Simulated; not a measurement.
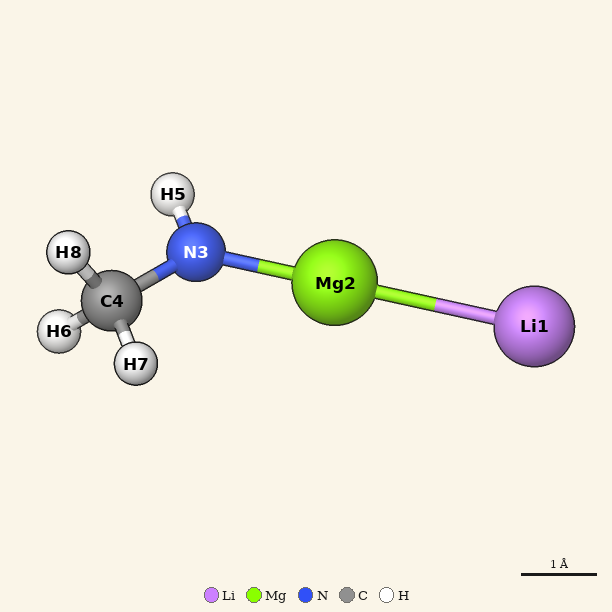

The view is orthographic, and the bar gives the scale. The geometry was computed by an optimisation with PBE0-D4/def2-TZVP. No frequency run is at hand to confirm it as a minimum.

Write Cartesian coordinates in Å in the frame of the picture: x to the right, y up, z towards the viewer, origin at the mean of the atomic positions.

```xyz
8
CH4LiMgN
Li   4.49  -0.52  -0.01
Mg   1.80   0.07  -0.22
N   -0.07   0.48  -0.36
C   -1.21  -0.17   0.24
H   -0.39   1.26  -0.92
H   -1.92  -0.59  -0.49
H   -0.89  -1.02   0.86
H   -1.80   0.48   0.91
```

The PBE0-D4/def2-TZVP relaxation behind this (8 atoms in its input) needed 20 s (wall time) on 2 threads of Arm Neoverse V2. The host was shared, and the program was a development build.
